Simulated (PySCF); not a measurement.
# Run report: C7H5Cl, NMR shielding calculation

- system: C7H5Cl
- method: GIAO PBE0/pcSseg-1 NMR shielding, non-relativistic, gas phase (PySCF 2.14.0)

Some settings of this run were made unusual or wrong on purpose. The geometry comes from this level: GFN2-xTB. Figures and captions count atoms from 1; the log counts them from 0 in places.

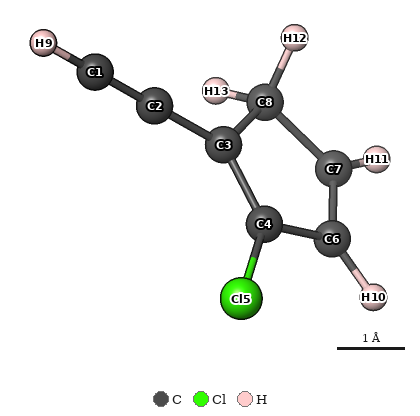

Fig. 1: The structure as given in the input (ball-and-stick view, seen at a tilt; atoms are numbered from 1 in the order of the input). Bond lengths as drawn: C–C 1.20 to 1.50 Å, C–Cl 1.71 Å and C–H 1.05 to 1.09 Å.

Input
```
{"job": {"kind": "nmr", "xc": "PBE0", "basis": "pcSseg-1", "pop": false, "scf": {"level_shift": 0.9, "aux": "def2-universal-jfit", "max_cycle": 53}}, "charge": 0, "multiplicity": 1}
C      3.039689    -0.182629    -0.482056
C      1.856332    -0.065978    -0.301904
C      0.480252     0.061544    -0.092206
C     -0.280573     1.182269    -0.171737
Cl     0.264232     2.759471    -0.559201
C     -1.659031     0.867128     0.118635
C     -1.758948    -0.444370     0.378402
C     -0.416955    -1.087643     0.271137
H      4.071830    -0.277798    -0.640317
H     -2.446041     1.597690     0.116418
H     -2.649168    -0.990471     0.630023
H     -0.109349    -1.552979     1.209990
H     -0.396659    -1.865747    -0.494912
```

The first line tells a small driver script what to run in PySCF; the rest is the geometry in Å.

Run on 1 CPU thread, shared host.

Launched with:
```bash
OMP_NUM_THREADS=1 python <driver script> task.json out
```

What the program printed
```
final grid: 117064 points
cycle   1  E = -728.6426366837  dE =  1.587e+00  |g| = 7.051e-01  |ddm| = 3.726e+00
cycle   2  E = -728.7857600883  dE = -1.431e-01  |g| = 2.352e-01  |ddm| = 7.626e-01
cycle   3  E = -728.8041697550  dE = -1.841e-02  |g| = 1.046e-01  |ddm| = 3.672e-01
cycle   4  E = -728.8089734953  dE = -4.804e-03  |g| = 5.861e-02  |ddm| = 2.067e-01
cycle   5  E = -728.8106242374  dE = -1.651e-03  |g| = 3.325e-02  |ddm| = 1.254e-01
cycle   6  E = -728.8111982977  dE = -5.741e-04  |g| = 1.958e-02  |ddm| = 7.722e-02
cycle   7  E = -728.8114078723  dE = -2.096e-04  |g| = 1.183e-02  |ddm| = 4.719e-02
cycle   8  E = -728.8114870424  dE = -7.917e-05  |g| = 7.635e-03  |ddm| = 2.941e-02
cycle   9  E = -728.8115195336  dE = -3.249e-05  |g| = 4.992e-03  |ddm| = 1.792e-02
cycle  10  E = -728.8115338806  dE = -1.435e-05  |g| = 3.250e-03  |ddm| = 1.108e-02
cycle  11  E = -728.8115401466  dE = -6.266e-06  |g| = 2.260e-03  |ddm| = 7.003e-03
cycle  12  E = -728.8115431039  dE = -2.957e-06  |g| = 1.680e-03  |ddm| = 4.422e-03
cycle  13  E = -728.8115446901  dE = -1.586e-06  |g| = 1.210e-03  |ddm| = 2.878e-03
cycle  14  E = -728.8115455204  dE = -8.303e-07  |g| = 9.051e-04  |ddm| = 1.878e-03
cycle  15  E = -728.8115459873  dE = -4.669e-07  |g| = 6.728e-04  |ddm| = 1.270e-03
cycle  16  E = -728.8115462476  dE = -2.603e-07  |g| = 5.151e-04  |ddm| = 8.654e-04
cycle  17  E = -728.8115463975  dE = -1.500e-07  |g| = 3.962e-04  |ddm| = 6.132e-04
cycle  18  E = -728.8115464852  dE = -8.765e-08  |g| = 3.062e-04  |ddm| = 4.397e-04
cycle  19  E = -728.8115465371  dE = -5.188e-08  |g| = 2.380e-04  |ddm| = 3.209e-04
cycle  20  E = -728.8115465680  dE = -3.096e-08  |g| = 1.842e-04  |ddm| = 2.378e-04
cycle  21  E = -728.8115465864  dE = -1.835e-08  |g| = 1.436e-04  |ddm| = 1.775e-04
cycle  22  E = -728.8115465971  dE = -1.072e-08  |g| = 1.143e-04  |ddm| = 1.335e-04
cycle  23  E = -728.8115466038  dE = -6.654e-09  |g| = 8.956e-05  |ddm| = 1.017e-04
cycle  24  E = -728.8115466077  dE = -3.984e-09  |g| = 7.122e-05  |ddm| = 7.744e-05
cycle  25  E = -728.8115466102  dE = -2.449e-09  |g| = 5.633e-05  |ddm| = 5.924e-05
cycle  26  E = -728.8115466117  dE = -1.495e-09  |g| = 4.506e-05  |ddm| = 4.597e-05
cycle  27  E = -728.8115466126  dE = -9.213e-10  |g| = 3.602e-05  |ddm| = 3.543e-05
cycle  28  E = -728.8115466132  dE = -5.616e-10  |g| = 2.917e-05  |ddm| = 2.731e-05
level shift removed, Fock matrix diagonalised once more
converged SCF energy = -728.8115466132

GIAO shielding tensors (ppm)
atom      isotropic    diamagn.    paramagn.     s11        s22        s33       span
  0 C       88.893     259.643    -170.749     28.282     53.846    184.552    156.271
  1 C      104.674     241.567    -136.893      5.402      8.723    299.898    294.496
  2 C       58.483     258.618    -200.135    -28.271     62.014    141.706    169.976
  3 C       32.097     251.026    -218.929    -66.060     60.304    102.046    168.107
  4 Cl     734.927    1145.182    -410.255    488.488    779.597    936.694    448.207
  5 C       43.861     249.233    -205.372    -51.968     53.667    129.884    181.851
  6 C       44.438     254.454    -210.016    -59.497     35.739    157.073    216.570
  7 C      137.172     246.404    -109.232    125.432    133.267    152.816     27.384
  8 H       28.355      33.869      -5.514     24.501     25.222     35.342     10.842
  9 H       25.096      30.178      -5.082     22.917     25.080     27.292      4.375
 10 H       25.065      29.940      -4.875     23.764     25.636     25.794      2.030
 11 H       28.436      27.780       0.655     23.906     27.242     34.160     10.254
 12 H       28.439      27.781       0.659     23.910     27.243     34.164     10.254
```

Outcome

```csv
quantity,value
outcome,converged
total energy,−728.811547 hartree
HOMO,−6.36 eV
LUMO,−1.52 eV
dipole moment,2.08 D
"isotropic shielding, C",32.1 to 137.2 ppm
"isotropic shielding, Cl",734.9 ppm
"isotropic shielding, H",25.1 to 28.4 ppm
wall time,24 s
peak memory,0.8 GiB
```

Some settings of this run were drawn to be unusual or wrong. It converged; results that depend on the unusual settings are not reference values.

Hardware: one thread of Arm Neoverse V2. The machine was shared with other jobs.
